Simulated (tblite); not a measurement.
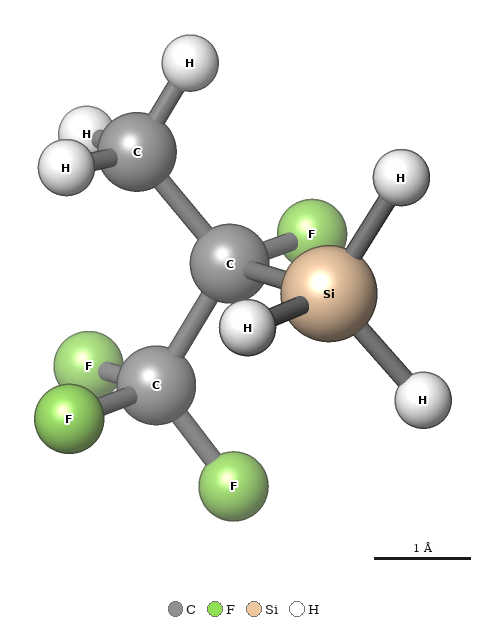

Figure 1. The input geometry (ball-and-stick view, seen at a tilt).

**C3H6F4Si: geometry relaxation (part 1 of 2)**

The run: geometry relaxation of C3H6F4Si. Method and program: GFN2-xTB geometry optimisation, gas phase (tblite 0.8.0).

It belongs to a series of runs on one base structure; here: constitutional isomer.

### Input file
```
{"job": {"kind": "relax", "xc": "GFN2-xTB", "basis": "xTB"}, "charge": 0, "multiplicity": 1}
C      0.160800     1.241700    -0.891300
C     -0.175000     0.292100     0.251400
F     -0.948200     0.989100     1.144400
Si    -1.155900    -1.208700    -0.271700
C      1.114200    -0.131300     0.978200
F      0.881000    -0.925700     2.036700
F      1.800600     0.953700     1.416100
F      1.956100    -0.794400     0.143600
H      0.787000     0.771700    -1.653100
H     -0.768900     1.599700    -1.370300
H      0.667100     2.133200    -0.518600
H     -1.521800    -2.085200     0.890300
H     -0.389700    -2.029000    -1.229000
H     -2.407800    -0.807300    -0.948900
```

The first line tells a small driver script what to run in tblite; the rest is the geometry in Å.

Hardware: 1 CPU thread, shared host.

Command:
```bash
OMP_NUM_THREADS=1 python <driver script> task.json out
```

### Output
```
step      E/eV     max force
  0    -820.41769    2.400
  1    -820.52146    1.055
  2    -820.55629    0.357
  3    -820.56601    0.259
  4    -820.57404    0.198
  5    -820.57763    0.127
  6    -820.58077    0.134
  7    -820.58309    0.146
  8    -820.58501    0.151
  9    -820.58676    0.130
 10    -820.58842    0.132
 11    -820.58951    0.084
 12    -820.59005    0.052
 13    -820.59035    0.040
 14    -820.59058    0.053
 15    -820.59077    0.036
 16    -820.59090    0.026
 17    -820.59099    0.022
 18    -820.59105    0.025
 19    -820.59112    0.023
 20    -820.59117    0.024
 21    -820.59122    0.018
 22    -820.59126    0.023
 23    -820.59130    0.018
 24    -820.59133    0.015
 25    -820.59136    0.012
 26    -820.59139    0.013
 27    -820.59141    0.012
 28    -820.59143    0.013
 29    -820.59145    0.014
 30    -820.59147    0.011
 31    -820.59148    0.009
```

### Trajectory as extended XYZ (Å, eV, eV/Å), 32 frames, from step=0 to step=31
```
14
Properties=species:S:1:pos:R:3:forces:R:3 step=0 energy=-820.41769
C     0.1608    1.2417   -0.8913   -0.2070   0.3940  -0.4250
C    -0.1750    0.2921    0.2514    0.9750   0.3370  -0.2950
F    -0.9482    0.9891    1.1444   -0.1960   0.2710   0.6050
Si   -1.1559   -1.2087   -0.2717   -1.1860  -2.0580  -0.3470
C     1.1142   -0.1313    0.9782    0.0400   0.5770  -0.1430
F     0.8810   -0.9257    2.0367    0.1950   0.2650  -0.3960
F     1.8006    0.9537    1.4161   -0.1390  -0.6000   0.0120
F     1.9561   -0.7944    0.1436   -0.4920   0.2120   0.4360
H     0.7870    0.7717   -1.6531   -0.1200  -0.0300   0.2240
H    -0.7689    1.5997   -1.3703    0.3500  -0.3360   0.2410
H     0.6671    2.1332   -0.5186    0.1020  -0.0860   0.0720
H    -1.5218   -2.0852    0.8903    0.2670   0.5810  -0.3880
H    -0.3897   -2.0290   -1.2290    0.0610   0.2820   0.1760
H    -2.4078   -0.8073   -0.9489    0.3510   0.1910   0.2270
14
Properties=species:S:1:pos:R:3:forces:R:3 step=1 energy=-820.52146
C     0.1578    1.2473   -0.8974    0.1050   0.2010  -0.0920
C    -0.1611    0.2969    0.2472   -0.0100  -0.0920  -0.2560
F    -0.9509    0.9929    1.1531    0.0690   0.0360   0.2660
Si   -1.1728   -1.2381   -0.2766   -0.4900  -0.9270  -0.1190
C     1.1147   -0.1230    0.9761   -0.1070   0.3550  -0.1250
F     0.8838   -0.9220    2.0310    0.0910   0.1830  -0.2630
F     1.7986    0.9451    1.4163    0.0920  -0.2090   0.1450
F     1.9490   -0.7914    0.1498   -0.2680   0.0730   0.1970
H     0.7852    0.7712   -1.6499   -0.0650  -0.0390   0.1170
H    -0.7639    1.5949   -1.3668    0.0350  -0.1930   0.0730
H     0.6685    2.1320   -0.5176    0.1030  -0.0090   0.0280
H    -1.5180   -2.0769    0.8847    0.1490   0.3130  -0.1020
H    -0.3889   -2.0250   -1.2265    0.1480   0.1050   0.0130
H    -2.4028   -0.8046   -0.9456    0.1480   0.2030   0.1170
14
Properties=species:S:1:pos:R:3:forces:R:3 step=2 energy=-820.55629
C     0.1599    1.2527   -0.9003    0.0380  -0.0200   0.0740
C    -0.1596    0.2953    0.2407   -0.3190  -0.1020  -0.1250
F    -0.9497    0.9943    1.1604    0.1600  -0.1060   0.0420
Si   -1.1864   -1.2635   -0.2800   -0.0610  -0.1880  -0.1230
C     1.1123   -0.1137    0.9729   -0.1660   0.1130  -0.1000
F     0.8862   -0.9172    2.0241   -0.0200   0.1050  -0.1190
F     1.8005    0.9391    1.4197    0.1600   0.0460   0.1640
F     1.9419   -0.7893    0.1552   -0.1020  -0.0040  -0.0080
H     0.7835    0.7703   -1.6467    0.0110  -0.0540   0.0180
H    -0.7624    1.5898   -1.3647   -0.0630  -0.0950  -0.0080
H     0.6712    2.1316   -0.5168    0.1250   0.0690   0.0400
H    -1.5140   -2.0685    0.8817    0.0380   0.0510   0.2000
H    -0.3853   -2.0220   -1.2259    0.1980  -0.0150  -0.0920
H    -2.3987   -0.7995   -0.9425    0.0000   0.2000   0.0360
14
Properties=species:S:1:pos:R:3:forces:R:3 step=3 energy=-820.56601
C     0.1608    1.2539   -0.9000   -0.0010  -0.0390   0.0690
C    -0.1640    0.2936    0.2367   -0.2450  -0.0750  -0.0380
F    -0.9467    0.9929    1.1634    0.1120  -0.1180  -0.0010
Si   -1.1917   -1.2746   -0.2834    0.0650   0.0280  -0.0960
C     1.1088   -0.1090    0.9703   -0.0920   0.0350  -0.0600
F     0.8866   -0.9139    2.0201   -0.0770   0.0690  -0.0530
F     1.8037    0.9380    1.4235    0.0880   0.0540   0.0960
F     1.9379   -0.7887    0.1566   -0.0620  -0.0030  -0.0760
H     0.7832    0.7690   -1.6455    0.0210  -0.0480   0.0090
H    -0.7629    1.5866   -1.3641   -0.0570  -0.0530  -0.0250
H     0.6741    2.1327   -0.5158    0.0870   0.0280   0.0290
H    -1.5122   -2.0652    0.8843    0.0090  -0.0160   0.2580
H    -0.3808   -2.0213   -1.2273    0.1990  -0.0480  -0.1160
H    -2.3974   -0.7945   -0.9409   -0.0480   0.1860   0.0050
14
Properties=species:S:1:pos:R:3:forces:R:3 step=4 energy=-820.57404
C     0.1611    1.2544   -0.8988   -0.0340  -0.0350   0.0220
C    -0.1717    0.2909    0.2326   -0.0360  -0.0190   0.0400
F    -0.9422    0.9894    1.1664    0.0040  -0.0930   0.0000
Si   -1.1954   -1.2845   -0.2886    0.1200   0.1160  -0.0180
C     1.1043   -0.1040    0.9668    0.0060  -0.0320  -0.0130
F     0.8851   -0.9096    2.0154   -0.1240   0.0270   0.0110
F     1.8077    0.9376    1.4284   -0.0260   0.0150  -0.0110
F     1.9329   -0.7880    0.1563   -0.0350   0.0160  -0.1200
H     0.7833    0.7670   -1.6440    0.0100  -0.0300   0.0250
H    -0.7641    1.5826   -1.3640   -0.0250  -0.0080  -0.0340
H     0.6784    2.1339   -0.5143    0.0220  -0.0460   0.0100
H    -1.5103   -2.0624    0.8920    0.0110  -0.0100   0.1960
H    -0.3726   -2.0217   -1.2309    0.1630  -0.0500  -0.1010
H    -2.3973   -0.7860   -0.9394   -0.0560   0.1490  -0.0070
14
Properties=species:S:1:pos:R:3:forces:R:3 step=5 energy=-820.57763
C     0.1607    1.2541   -0.8980   -0.0400  -0.0250  -0.0070
C    -0.1755    0.2894    0.2314    0.0820   0.0130   0.0520
F    -0.9401    0.9862    1.1679   -0.0600  -0.0640   0.0190
Si   -1.1953   -1.2876   -0.2912    0.0970   0.0790   0.0220
C     1.1023   -0.1022    0.9649    0.0330  -0.0500   0.0050
F     0.8822   -0.9071    2.0133   -0.1220   0.0040   0.0290
F     1.8090    0.9376    1.4304   -0.0720  -0.0130  -0.0600
F     1.9299   -0.7873    0.1541   -0.0260   0.0240  -0.1140
H     0.7835    0.7655   -1.6428   -0.0010  -0.0220   0.0360
H    -0.7651    1.5805   -1.3645   -0.0020   0.0090  -0.0310
H     0.6808    2.1336   -0.5135   -0.0160  -0.0800   0.0000
H    -1.5091   -2.0610    0.8988    0.0290   0.0340   0.0980
H    -0.3659   -2.0226   -1.2343    0.1120  -0.0210  -0.0570
H    -2.3981   -0.7794   -0.9387   -0.0150   0.1120   0.0090
14
Properties=species:S:1:pos:R:3:forces:R:3 step=6 energy=-820.58077
C     0.1596    1.2533   -0.8974   -0.0320  -0.0160  -0.0220
C    -0.1772    0.2883    0.2312    0.1260   0.0290   0.0370
F    -0.9396    0.9821    1.1697   -0.0950  -0.0380   0.0330
Si   -1.1933   -1.2888   -0.2929    0.0500   0.0140   0.0350
C     1.1011   -0.1016    0.9633    0.0270  -0.0470   0.0110
F     0.8773   -0.9048    2.0121   -0.0910  -0.0170   0.0240
F     1.8088    0.9373    1.4309   -0.0800  -0.0310  -0.0810
F     1.9267   -0.7863    0.1499   -0.0190   0.0200  -0.0780
H     0.7836    0.7637   -1.6410   -0.0110  -0.0200   0.0360
H    -0.7660    1.5790   -1.3656    0.0150   0.0170  -0.0230
H     0.6825    2.1316   -0.5127   -0.0390  -0.0840  -0.0060
H    -1.5074   -2.0590    0.9064    0.0510   0.0840  -0.0100
H    -0.3579   -2.0238   -1.2383    0.0460   0.0230   0.0060
H    -2.3988   -0.7715   -0.9379    0.0530   0.0650   0.0380
14
Properties=species:S:1:pos:R:3:forces:R:3 step=7 energy=-820.58309
C     0.1582    1.2522   -0.8971   -0.0190  -0.0120  -0.0200
C    -0.1766    0.2879    0.2319    0.0770   0.0220   0.0130
F    -0.9410    0.9782    1.1714   -0.0890  -0.0280   0.0280
Si   -1.1905   -1.2889   -0.2935    0.0160  -0.0250   0.0240
C     1.1006   -0.1023    0.9624   -0.0020  -0.0310   0.0050
F     0.8719   -0.9036    2.0118   -0.0460  -0.0310   0.0040
F     1.8072    0.9367    1.4298   -0.0530  -0.0300  -0.0700
F     1.9242   -0.7853    0.1452   -0.0140   0.0060  -0.0310
H     0.7835    0.7620   -1.6390   -0.0130  -0.0240   0.0250
H    -0.7665    1.5782   -1.3670    0.0190   0.0150  -0.0140
H     0.6830    2.1287   -0.5123   -0.0410  -0.0570  -0.0060
H    -1.5052   -2.0559    0.9119    0.0630   0.1090  -0.0740
H    -0.3512   -2.0242   -1.2411   -0.0060   0.0570   0.0550
H    -2.3983   -0.7644   -0.9365    0.1080   0.0280   0.0610
14
Properties=species:S:1:pos:R:3:forces:R:3 step=8 energy=-820.58501
C     0.1567    1.2509   -0.8972   -0.0050  -0.0120  -0.0070
C    -0.1752    0.2879    0.2327   -0.0160   0.0010  -0.0110
F    -0.9437    0.9743    1.1732   -0.0610  -0.0270   0.0090
Si   -1.1875   -1.2889   -0.2936    0.0040  -0.0260   0.0050
C     1.1000   -0.1035    0.9617   -0.0340  -0.0120  -0.0070
F     0.8664   -0.9032    2.0115    0.0010  -0.0380  -0.0200
F     1.8050    0.9359    1.4276   -0.0110  -0.0180  -0.0400
F     1.9218   -0.7844    0.1406   -0.0110  -0.0120   0.0140
H     0.7833    0.7600   -1.6370   -0.0110  -0.0310   0.0080
H    -0.7666    1.5779   -1.3684    0.0140   0.0090  -0.0080
H     0.6827    2.1252   -0.5121   -0.0290  -0.0140  -0.0020
H    -1.5022   -2.0513    0.9154    0.0630   0.1040  -0.0890
H    -0.3456   -2.0234   -1.2424   -0.0340   0.0710   0.0790
H    -2.3959   -0.7579   -0.9341    0.1310   0.0050   0.0690
14
Properties=species:S:1:pos:R:3:forces:R:3 step=9 energy=-820.58676
C     0.1553    1.2495   -0.8973    0.0050  -0.0110   0.0080
C    -0.1744    0.2878    0.2332   -0.0980  -0.0200  -0.0250
F    -0.9473    0.9701    1.1749   -0.0300  -0.0270  -0.0140
Si   -1.1845   -1.2890   -0.2936    0.0100   0.0020  -0.0110
C     1.0988   -0.1049    0.9609   -0.0540   0.0050  -0.0180
F     0.8615   -0.9036    2.0109    0.0390  -0.0380  -0.0390
F     1.8029    0.9348    1.4248    0.0240  -0.0050  -0.0070
F     1.9195   -0.7838    0.1367   -0.0120  -0.0300   0.0480
H     0.7828    0.7576   -1.6350   -0.0080  -0.0360  -0.0060
H    -0.7666    1.5778   -1.3699    0.0040   0.0020  -0.0050
H     0.6818    2.1219   -0.5119   -0.0120   0.0270   0.0030
H    -1.4983   -2.0453    0.9169    0.0520   0.0730  -0.0630
H    -0.3411   -2.0214   -1.2421   -0.0370   0.0620   0.0740
H    -2.3911   -0.7519   -0.9307    0.1170  -0.0030   0.0560
14
Properties=species:S:1:pos:R:3:forces:R:3 step=10 energy=-820.58842
C     0.1539    1.2480   -0.8973    0.0090  -0.0050   0.0160
C    -0.1754    0.2874    0.2334   -0.1270  -0.0260  -0.0260
F    -0.9516    0.9655    1.1763   -0.0090  -0.0210  -0.0330
Si   -1.1814   -1.2892   -0.2938    0.0240   0.0400  -0.0150
C     1.0967   -0.1061    0.9598   -0.0540   0.0150  -0.0210
F     0.8575   -0.9048    2.0096    0.0630  -0.0340  -0.0460
F     1.8011    0.9335    1.4219    0.0400   0.0010   0.0190
F     1.9169   -0.7839    0.1338   -0.0150  -0.0430   0.0630
H     0.7822    0.7545   -1.6332   -0.0080  -0.0350  -0.0130
H    -0.7663    1.5778   -1.3715   -0.0050  -0.0040  -0.0060
H     0.6807    2.1191   -0.5116    0.0020   0.0520   0.0050
H    -1.4934   -2.0379    0.9173    0.0330   0.0240  -0.0100
H    -0.3374   -2.0183   -1.2405   -0.0180   0.0330   0.0440
H    -2.3842   -0.7459   -0.9263    0.0670   0.0020   0.0250
14
Properties=species:S:1:pos:R:3:forces:R:3 step=11 energy=-820.58951
C     0.1530    1.2469   -0.8972    0.0070   0.0060   0.0120
C    -0.1779    0.2868    0.2330   -0.0820  -0.0080  -0.0140
F    -0.9549    0.9620    1.1768   -0.0110  -0.0080  -0.0350
Si   -1.1790   -1.2888   -0.2942    0.0280   0.0510  -0.0040
C     1.0943   -0.1066    0.9586   -0.0320   0.0140  -0.0140
F     0.8559   -0.9063    2.0077    0.0600  -0.0280  -0.0370
F     1.8005    0.9324    1.4201    0.0280  -0.0030   0.0230
F     1.9148   -0.7847    0.1331   -0.0180  -0.0440   0.0510
H     0.7815    0.7516   -1.6321   -0.0120  -0.0260  -0.0080
H    -0.7662    1.5777   -1.3726   -0.0080  -0.0050  -0.0080
H     0.6799    2.1180   -0.5113    0.0040   0.0480   0.0020
H    -1.4893   -2.0322    0.9173    0.0170  -0.0130   0.0320
H    -0.3352   -2.0155   -1.2385    0.0090   0.0020   0.0070
H    -2.3781   -0.7417   -0.9227    0.0100   0.0130  -0.0080
14
Properties=species:S:1:pos:R:3:forces:R:3 step=12 energy=-820.59005
C     0.1527    1.2466   -0.8970    0.0020   0.0150   0.0030
C    -0.1803    0.2865    0.2325   -0.0140   0.0140  -0.0010
F    -0.9568    0.9603    1.1764   -0.0240   0.0050  -0.0260
Si   -1.1776   -1.2881   -0.2945    0.0170   0.0330   0.0080
C     1.0927   -0.1066    0.9578   -0.0070   0.0050  -0.0020
F     0.8564   -0.9075    2.0061    0.0420  -0.0230  -0.0190
F     1.8006    0.9317    1.4197    0.0080  -0.0090   0.0140
F     1.9134   -0.7859    0.1338   -0.0180  -0.0360   0.0260
H     0.7810    0.7499   -1.6316   -0.0150  -0.0160   0.0020
H    -0.7662    1.5775   -1.3732   -0.0050  -0.0030  -0.0080
H     0.6796    2.1184   -0.5112   -0.0020   0.0300  -0.0030
H    -1.4870   -2.0298    0.9176    0.0130  -0.0220   0.0390
H    -0.3341   -2.0140   -1.2373    0.0220  -0.0120  -0.0110
H    -2.3751   -0.7396   -0.9213   -0.0190   0.0190  -0.0240
14
Properties=species:S:1:pos:R:3:forces:R:3 step=13 energy=-820.59035
C     0.1526    1.2469   -0.8969   -0.0020   0.0180  -0.0040
C    -0.1817    0.2867    0.2322    0.0300   0.0260   0.0080
F    -0.9581    0.9598    1.1757   -0.0330   0.0140  -0.0150
Si   -1.1768   -1.2872   -0.2944    0.0010   0.0050   0.0120
C     1.0918   -0.1064    0.9575    0.0100  -0.0040   0.0080
F     0.8576   -0.9085    2.0050    0.0210  -0.0190  -0.0020
F     1.8009    0.9313    1.4198   -0.0040  -0.0120   0.0050
F     1.9124   -0.7872    0.1348   -0.0160  -0.0260   0.0030
H     0.7804    0.7488   -1.6315   -0.0150  -0.0070   0.0090
H    -0.7662    1.5773   -1.3737   -0.0010  -0.0010  -0.0080
H     0.6794    2.1192   -0.5112   -0.0060   0.0150  -0.0080
H    -1.4858   -2.0291    0.9184    0.0140  -0.0150   0.0280
H    -0.3333   -2.0136   -1.2369    0.0220  -0.0120  -0.0110
H    -2.3740   -0.7384   -0.9211   -0.0220   0.0180  -0.0250
14
Properties=species:S:1:pos:R:3:forces:R:3 step=14 energy=-820.59058
C     0.1526    1.2474   -0.8969   -0.0040   0.0160  -0.0070
C    -0.1823    0.2873    0.2322    0.0450   0.0250   0.0120
F    -0.9597    0.9597    1.1749   -0.0320   0.0190  -0.0070
Si   -1.1761   -1.2864   -0.2942   -0.0130  -0.0180   0.0080
C     1.0913   -0.1063    0.9573    0.0190  -0.0110   0.0140
F     0.8590   -0.9097    2.0042    0.0030  -0.0150   0.0130
F     1.8012    0.9307    1.4200   -0.0060  -0.0120   0.0010
F     1.9114   -0.7887    0.1356   -0.0120  -0.0150  -0.0160
H     0.7797    0.7478   -1.6311   -0.0120   0.0010   0.0110
H    -0.7664    1.5772   -1.3741    0.0000   0.0010  -0.0060
H     0.6792    2.1202   -0.5114   -0.0080   0.0060  -0.0130
H    -1.4845   -2.0290    0.9196    0.0170  -0.0050   0.0120
H    -0.3323   -2.0135   -1.2368    0.0150  -0.0050  -0.0030
H    -2.3736   -0.7372   -0.9214   -0.0120   0.0110  -0.0190
14
Properties=species:S:1:pos:R:3:forces:R:3 step=15 energy=-820.59077
C     0.1524    1.2480   -0.8969   -0.0040   0.0090  -0.0030
C    -0.1821    0.2882    0.2323    0.0320   0.0120   0.0110
F    -0.9618    0.9598    1.1740   -0.0200   0.0190  -0.0040
Si   -1.1755   -1.2858   -0.2938   -0.0190  -0.0280   0.0000
C     1.0911   -0.1066    0.9575    0.0160  -0.0130   0.0150
F     0.8601   -0.9111    2.0037   -0.0100  -0.0080   0.0210
F     1.8012    0.9301    1.4202    0.0010  -0.0100   0.0010
F     1.9102   -0.7903    0.1359   -0.0080  -0.0030  -0.0260
H     0.7788    0.7469   -1.6306   -0.0060   0.0070   0.0090
H    -0.7665    1.5771   -1.3747    0.0000   0.0020  -0.0030
H     0.6788    2.1212   -0.5118   -0.0060   0.0050  -0.0160
H    -1.4830   -2.0288    0.9209    0.0170   0.0030  -0.0020
H    -0.3310   -2.0134   -1.2367    0.0050   0.0030   0.0060
H    -2.3733   -0.7358   -0.9220    0.0020   0.0020  -0.0100
14
Properties=species:S:1:pos:R:3:forces:R:3 step=16 energy=-820.59090
C     0.1522    1.2486   -0.8969   -0.0030   0.0010   0.0020
C    -0.1817    0.2890    0.2327    0.0050  -0.0030   0.0080
F    -0.9636    0.9600    1.1732   -0.0040   0.0150  -0.0040
Si   -1.1753   -1.2858   -0.2936   -0.0150  -0.0200  -0.0060
C     1.0912   -0.1071    0.9578    0.0060  -0.0110   0.0110
F     0.8605   -0.9123    2.0037   -0.0130  -0.0020   0.0200
F     1.8013    0.9294    1.4203    0.0110  -0.0100   0.0050
F     1.9092   -0.7916    0.1355   -0.0070   0.0040  -0.0240
H     0.7781    0.7463   -1.6301    0.0010   0.0090   0.0040
H    -0.7666    1.5771   -1.3752   -0.0020   0.0020   0.0000
H     0.6784    2.1219   -0.5124   -0.0020   0.0080  -0.0160
H    -1.4815   -2.0284    0.9219    0.0160   0.0050  -0.0070
H    -0.3299   -2.0132   -1.2365   -0.0020   0.0060   0.0120
H    -2.3729   -0.7345   -0.9225    0.0100  -0.0040  -0.0040
```

The GFN2-xTB geometry optimisation behind this (14 atoms in its input) took 0.3 s (wall time) on one thread of Arm Neoverse N1, with a peak memory of 0.18 GiB. The machine was shared, so the time is rough.
